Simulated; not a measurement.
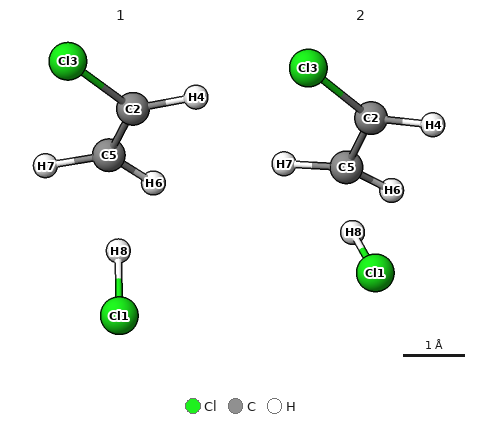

Two geometries of C2H4Cl2 (started from a transition state, displaced along its imaginary mode), drawn at one scale. One is the start of a relaxation, the other its converged end. A ball-and-stick model, seen from a free direction.

These are results of RKS PBE0-D4/def2-TZVP, not measurements. (force threshold 0.005 eV/Å; at most 200 steps)

Q: Which geometry has the lower energy?

A: Structure 1 is the relaxed one. Cl1 moves most after the best rigid fit: 0.76 Å. By element the largest moves are Cl 0.76 Å, H 0.64 Å, C 0.24 Å. Some distances before and after: C5–H8 1.496 → 2.345 Å, Cl1–H8 1.446 → 1.289 Å, C2–H4 1.122 → 1.083 Å, C2–Cl3 1.690 → 1.716 Å. Among the angles between lasting bonds that change: H4–C2–C5 120.8° → 123.3°, Cl3–C2–H4 110.9° → 113.2°, H6–C5–H7 116.3° → 118.5°. The energy falls by 0.962 eV in 14 accepted moves (15 points after the start). Largest force component: 3.5 eV/Å at the start, 0.0028 eV/Å at the end. The line search rejected the trial step at point 6 of the run, counted from 0. The run took 30 s on 4 threads of Arm Neoverse V1, on a shared host.
